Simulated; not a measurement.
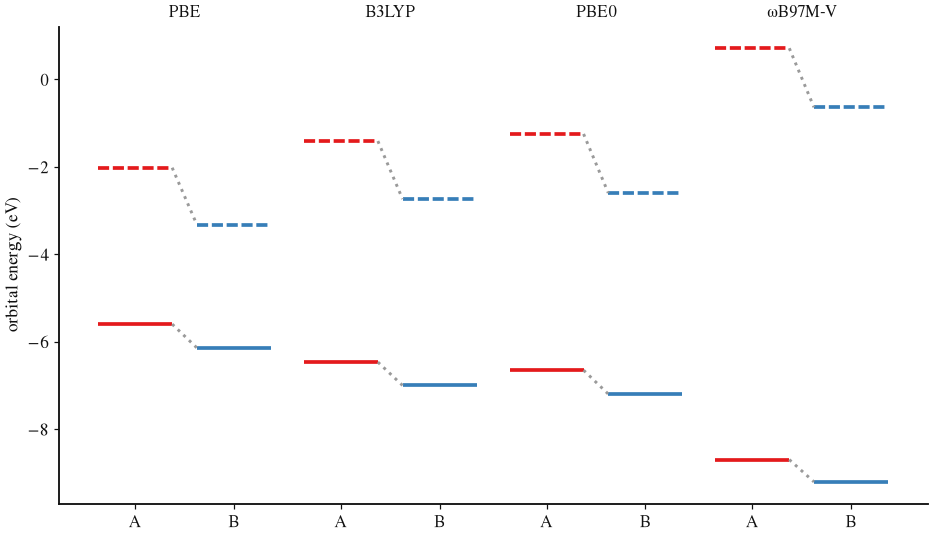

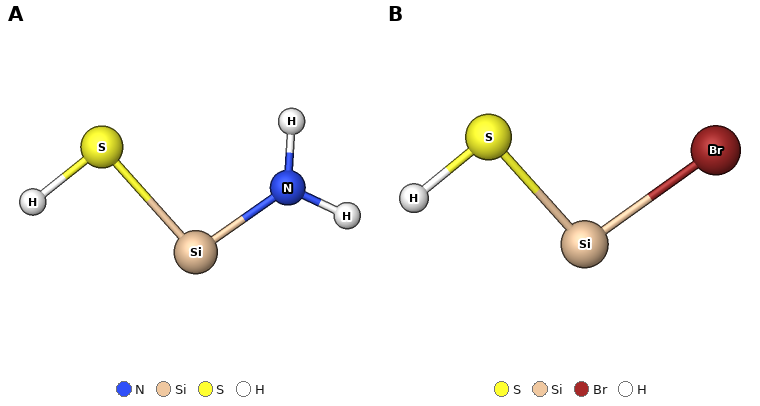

One change: A, SiNH₃S (SMILES N[Si]S), becomes B, SiHSBr (SMILES S[Si]Br). NH₂ on Si is replaced by Br. HOMO (solid) and LUMO (dashed) computed in def2-TZVPP at PBE0-D4/def2-TZVP geometries, both minima by their frequencies, gas phase. Empty levels above zero depend strongly on the basis.

Q: What does the change do to HOMO and LUMO?

A: PBE: the HOMO falls by 0.54 eV, the LUMO falls by 1.30 eV, and the separation goes from 3.58 to 2.82 eV. B3LYP: the HOMO falls by 0.53 eV, the LUMO falls by 1.33 eV, and the separation goes from 5.06 to 4.26 eV. PBE0: the HOMO falls by 0.54 eV, the LUMO falls by 1.35 eV, and the separation goes from 5.40 to 4.60 eV. ωB97M-V: the HOMO falls by 0.51 eV, the LUMO falls by 1.35 eV, and the separation goes from 9.41 to 8.57 eV.

Q: Do the functionals agree on the effect?

A: They agree on the direction for both levels; the HOMO shift lies between −0.54 and −0.51 eV and the LUMO shift between −1.35 and −1.30 eV, while the separations themselves differ by up to 5.8 eV between functionals.
